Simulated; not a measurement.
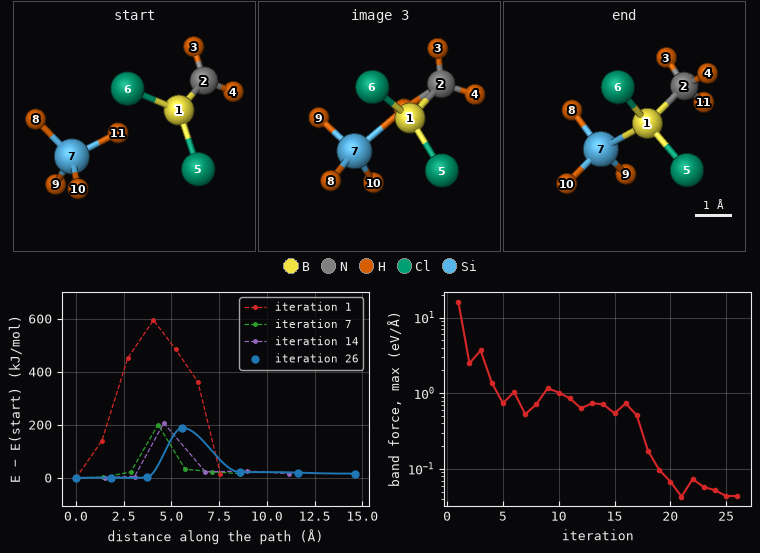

A search for the minimum-energy path of BSiNH$_{6}$Cl$_{2}$, made up at the start of BNH2Cl2 and SiH4 by the nudged elastic band. Images are numbered from 0 (start) to 6 (end). The plot follows the band through its iterations. The picture is a ball-and-stick view, seen from a free direction.

Level of theory: RKS PBE-D4/6-31G*. Set-up: 5 movable images; climbing image; force threshold 0.05 eV/Å; iteration limit 60; starting path through a guess of the saddle point.

Question: How did the profile develop, and is the result final?

Answer: The result is final at these settings. The band converged in 26 iterations. The largest component of the band force went from 16 to 0.044 eV/Å. The climbing image converged on the top of the path. Its vibrational analysis gives one imaginary mode (1262i cm⁻¹), as a transition state must have. The first iteration put the highest image at 594.7 kJ/mol. Forward barrier 188.3 kJ/mol, backward barrier 172.5 kJ/mol, with image 3 at the top; the reaction energy is +15.8 kJ/mol.

Limits of the set-up: the start holds two separate molecules, 3.1 Å apart at their closest, whose relative position is a soft coordinate.

The run took 2.2 min on 2 threads of Intel(R) Xeon(R) 6975P-C (Granite Rapids), with other jobs on the host, peak memory 0.17 GiB.
